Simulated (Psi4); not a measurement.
ZnHF: field calculation (part 1 of 2)

- system: ZnHF, SMILES [F][ZnH]
- method: A-CCSD(T)/def2-SVP, RHF, DKH2, in an applied electric field (Psi4 1.11)

The geometry comes from this level: GFN2-xTB.

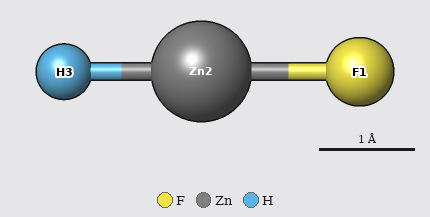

**Figure 1.** The structure (ball-and-stick view, seen on its broad side; atoms are numbered from 1 in the order of the input). Sticks mark near contacts. Bond lengths as drawn: F–Zn 1.67 Å and H–Zn 1.45 Å.

### Input (job.dat)
```
memory 1600 MB

molecule geom {
  0 1
  F     -2.39951754     1.40450115    -1.15390457
  Zn     0.11192848    -0.06109485     0.05432963
  H      2.28758906    -1.34340630     1.09957494
  units bohr
  symmetry c1
  no_reorient
  no_com
}

set {
  basis def2-SVP
  reference rhf
  freeze_core true
  cc_type cd
  scf_type cd
  perturb_h true
  perturb_with dipole
  perturb_dipole [-0.005, 0.0, 0.0]
  relativistic dkh
  dkh_order 2
}

energy("a-ccsd(t)")
print_variables()
```

Machine: 1 thread of AMD EPYC (Zen 5), 16 GiB of memory available, shared host.

Launch command:
```bash
psi4 -n 1 job.dat job.out
```

### What the program printed
```
Psi4 1.11 release

Relativistic analytic gradients are not implemented yet, re-routing to finite differences.

   => Loading Basis Set <=

    Name: DEF2-SVP
    Role: ORBITAL
    Keyword: BASIS

         ---------------------------------------------------------
                                   SCF
                              RHF Reference
                        1 Threads,   1525 MiB Core
         ---------------------------------------------------------

  ==> Geometry <==

    Molecular point group: c1
    Full point group: C1

    Geometry (in Bohr), charge = 0, multiplicity = 1:

       Center              X                  Y                   Z               Mass
    ------------   -----------------  -----------------  -----------------  -----------------
         F           -2.399517540000     1.404501150000    -1.153904570000    18.998403162730
         ZN           0.111928480000    -0.061094850000     0.054329630000    63.929142010000
         H            2.287589060000    -1.343406300000     1.099574940000     1.007825032230

  Running in c1 symmetry.

  Rotational constants: A =  57057.06532  B =      0.33132  C =      0.33131 [cm^-1]
  Rotational constants: A = 1710527785.86236  B =   9932.62189  C =   9932.56421 [MHz]
  Nuclear repulsion =   98.331995009226461

  Charge       = 0
  Multiplicity = 1
  Electrons    = 40
  Nalpha       = 20
  Nbeta        = 20

  ==> Algorithm <==

  SCF Algorithm Type is CD.
  DIIS enabled.
  MOM disabled.
  Fractional occupation disabled.
  Guess Type is SAD.
  Energy threshold   = 1.00e-08
  Density threshold  = 1.00e-08
  Integral threshold = 1.00e-12

  ==> Primary Basis <==

  Basis Set: DEF2-SVP
    Blend: DEF2-SVP
    Number of shells: 20
    Number of basis functions: 50
    Number of Cartesian functions: 56
    Spherical Harmonics?: true
    Max angular momentum: 3

   => Loading Basis Set <=

    Name: (DEF2-SVP AUX)
    Role: DECON
    Keyword: BASIS_RELATIVISTIC

  ==> Integral Setup <==

  ==> CDJK: Cholesky-decomposed J/K Matrices <==

    J tasked:                     Yes
    K tasked:                     Yes
    wK tasked:                     No
    Integrals threads:              1
    Memory [MiB]:                1144
    Algorithm:                   Core
    Integral Cache:              SAVE
    Schwarz Cutoff:             1E-12
    Cholesky tolerance:      1.00E-04
    No. Cholesky vectors:         289

  Perturbing V by -0.005000 mu(x).
    Computing 2-order Douglas-Kroll-Hess integrals.
    Adding Douglas-Kroll-Hess corrections to the potential integrals.
  Minimum eigenvalue in the overlap matrix is 4.1066315811E-02.
  Reciprocal condition number of the overlap matrix is 1.3139607264E-02.
    Using symmetric orthogonalization.

  ==> Pre-Iterations <==

  SCF Guess: Superposition of Atomic Densities via on-the-fly atomic UHF (no occupation information).

   -------------------------
    Irrep   Nso     Nmo
   -------------------------
     A         50      50
   -------------------------
    Total      50      50
   -------------------------

  ==> Iterations <==

                        Total Energy        Delta E     RMS |[F,P]|

   @RHF iter SAD: -1885.90587005261818   -1.88591e+03   0.00000e+00
   @RHF iter   1: -1888.81744846235438   -2.91158e+00   4.01313e-02 ADIIS/DIIS
   @RHF iter   2: -1888.40673185725154    4.10717e-01   5.57235e-02 ADIIS/DIIS
   @RHF iter   3: -1890.15161118932838   -1.74488e+00   1.61843e-03 ADIIS/DIIS
   @RHF iter   4: -1890.15793733138071   -6.32614e-03   4.44329e-04 ADIIS/DIIS
   @RHF iter   5: -1890.15855177387084   -6.14442e-04   1.77910e-04 ADIIS/DIIS
   @RHF iter   6: -1890.15861520952944   -6.34357e-05   7.28042e-05 DIIS
   @RHF iter   7: -1890.15862612661249   -1.09171e-05   1.51058e-05 DIIS
   @RHF iter   8: -1890.15862659098957   -4.64377e-07   2.70892e-06 DIIS
   @RHF iter   9: -1890.15862661024153   -1.92520e-08   5.58550e-07 DIIS
   @RHF iter  10: -1890.15862661137498   -1.13346e-09   1.35377e-07 DIIS
   @RHF iter  11: -1890.15862661143842   -6.34373e-11   2.80529e-08 DIIS
   @RHF iter  12: -1890.15862661144047   -2.04636e-12   4.71279e-09 DIIS
  Energy and wave function converged.

  ==> Post-Iterations <==

    Orbital Energies [Eh]
    ---------------------

    Doubly Occupied:

       1A   -356.778469     2A    -45.360957     3A    -39.387982
       4A    -39.387981     5A    -39.383590     6A    -26.219365
       7A     -5.814895     8A     -3.940094     9A     -3.940093
      10A     -3.939472    11A     -1.465602    12A     -0.825839
      13A     -0.825826    14A     -0.825090    15A     -0.821775
      16A     -0.821765    17A     -0.577302    18A     -0.563853
      19A     -0.563842    20A     -0.454673

    Virtual:

      21A      0.086671    22A      0.197334    23A      0.197406
      24A      0.235161    25A      0.510876    26A      0.756851
      27A      1.382871    28A      1.382906    29A      1.511622
      30A      1.609285    31A      1.609304    32A      1.628568
      33A      1.628670    34A      1.816680    35A      2.028428
      36A      2.028460    37A      2.085739    38A      2.538670
      39A      3.531293    40A      3.531295    41A      3.606948
      42A      3.606979    43A      4.019991    44A      7.041212
      45A      7.041223    46A      7.046314    47A      7.046323
      48A      7.060991    49A      7.060998    50A      7.151483

    Final Occupation by Irrep:
              A
    DOCC [    20 ]
    NA   [    20 ]
    NB   [    20 ]

  @RHF Final Energy: -1890.15862661144047

   => Energetics <=

    Nuclear Repulsion Energy =             98.3319950092264605
    One-Electron Energy =               -2833.1843114142980085
    Two-Electron Energy =                 844.6936897936310515
    Total Energy =                      -1890.1586266114404680

Computation Completed

Properties will be evaluated at   0.000000,   0.000000,   0.000000 [a0]

Properties computed using the SCF density matrix

 Multipole Moments:

 ------------------------------------------------------------------------------------
     Multipole            Electronic (a.u.)      Nuclear  (a.u.)        Total (a.u.)
 ------------------------------------------------------------------------------------

 L = 1.  Multiply by 2.5417464519 to convert [e a0] to [Debye]
 Dipole X            :         16.6634871          -15.9502144            0.7132727
 Dipole Y            :         -9.8429247            9.4642586           -0.3786661
 Dipole Z            :          7.9725725           -7.6556773            0.3168952
 Magnitude           :                                                    0.8675071

 ------------------------------------------------------------------------------------

	total time  =          1 seconds =       0.02 minutes

  Module DFOCC Options:
  ----------------------------------------------------------------------------
  ACTIVE                        => (empty)
  BASIS_RELATIVISTIC            => (empty)
  BENCH                         => (empty)
  CC_DIIS_MAX_VECS              => (empty)
  CC_DIIS_MIN_VECS              => (empty)
  CC_LAMBDA                     => (empty)
  CC_MAXITER                    => (empty)
  CC_TYPE                       => CD              !
  CHOLESKY                      => TRUE            !
  CHOLESKY_TOLERANCE            => (empty)
  CI_TYPE                       => (empty)
  COMPUT_S2                     => (empty)
  CUBEPROP_BASIS_FUNCTIONS      => (empty)
  CUBEPROP_FILEPATH             => (empty)
  CUBEPROP_ISOCONTOUR_THRESHOLD => (empty)
  CUBEPROP_ORBITALS             => (empty)
  CUBEPROP_TASKS                => (empty)
  CUBIC_BASIS_TOLERANCE         => (empty)
  CUBIC_BLOCK_MAX_POINTS        => (empty)
  CUBIC_GRID_OVERAGE            => (empty)
  CUBIC_GRID_SPACING            => (empty)
  CUTOFF                        => (empty)
  DDX                           => (empty)
  DEBUG                         => (empty)
  DERTYPE                       => (empty)
  DF_BASIS_CC                   => (empty)
  DIE_IF_NOT_CONVERGED          => (empty)
  DKH_ORDER                     => 2               !
  DOCC                          => (empty)
  DO_DIIS                       => (empty)
  DO_LEVEL_SHIFT                => (empty)
  DO_SCS                        => FALSE           !
  DO_SOS                        => FALSE           !
  E3_SCALE                      => (empty)
  EKT_IP                        => (empty)
  EXTERNAL_POTENTIAL_SYMMETRY   => (empty)
  E_CONVERGENCE                 => 1e-06           !
  FREEZE_CORE                   => TRUE            !
  FREEZE_CORE_POLICY            => (empty)
  FROZEN_DOCC                   => (empty)
  FROZEN_UOCC                   => (empty)
  HESS_TYPE                     => (empty)
  INTEGRAL_CUTOFF               => (empty)
  INTEGRAL_PACKAGE              => (empty)
  LEVEL_SHIFT                   => (empty)
  LINEQ_SOLVER                  => (empty)
  LITERAL_CFOUR                 => (empty)
  LS_THC_BASIS_TOLERANCE        => (empty)
  LS_THC_DF                     => (empty)
  LS_THC_PRUNING_SCHEME         => (empty)
  LS_THC_RADIAL_POINTS          => (empty)
  LS_THC_SPHERICAL_POINTS       => (empty)
  LS_THC_S_EPSILON              => (empty)
  LS_THC_WEIGHTS_TOLERANCE      => (empty)
  MAT_NUM_COLUMN_PRINT          => (empty)
  MAX_MOGRAD_CONVERGENCE        => (empty)
  MAX_RADIAL_MOMENT             => (empty)
  MBIS_D_CONVERGENCE            => (empty)
  MBIS_MAXITER                  => (empty)
  MBIS_PRUNING_SCHEME           => (empty)
  MBIS_RADIAL_POINTS            => (empty)
  MBIS_SPHERICAL_POINTS         => (empty)
  MOLDEN_WITH_VIRTUAL           => (empty)
  MOLDEN_WRITE                  => (empty)
  MO_DIIS_NUM_VECS              => (empty)
  MO_MAXITER                    => (empty)
  MO_STEP_MAX                   => (empty)
  MP2_AMP_TYPE                  => (empty)
  MP2_OS_SCALE                  => (empty)
  MP2_SOS_SCALE                 => (empty)
  MP2_SOS_SCALE2                => (empty)
  MP2_SS_SCALE                  => (empty)
  MP2_TYPE                      => (empty)
  MP_TYPE                       => (empty)
  NAT_ORBS                      => FALSE           !
  NUM_FROZEN_DOCC               => (empty)
  NUM_FROZEN_UOCC               => (empty)
  NUM_GPUS                      => (empty)
  OCC_ORBS_PRINT                => (empty)
  OEPROP                        => (empty)
  OO_SCALE                      => (empty)
  OPT_METHOD                    => (empty)
  ORBITAL_OPTIMIZER_PACKAGE     => (empty)
  ORB_OPT                       => FALSE           !
  ORB_RESP_SOLVER               => (empty)
  ORTH_TYPE                     => (empty)
  PARENT_SYMMETRY               => (empty)
  PCG_BETA_TYPE                 => (empty)
  PCG_CONVERGENCE               => (empty)
  PCG_MAXITER                   => (empty)
  PCM                           => (empty)
  PE                            => (empty)
  PPL_TYPE                      => (empty)
  PRINT                         => (empty)
  PRINT_NOONS                   => (empty)
  PROPERTIES                    => (empty)
  PROPERTIES_ORIGIN             => (empty)
  PUREAM                        => (empty)
  QCHF                          => (empty)
  QC_MODULE                     => (empty)
  RAS1                          => (empty)
  RAS2                          => (empty)
```

The Psi4 run behind this (3 atoms in its input) took 4.5 s on one thread of AMD EPYC 9R45 (Zen 5). The machine was shared, so the time is rough.
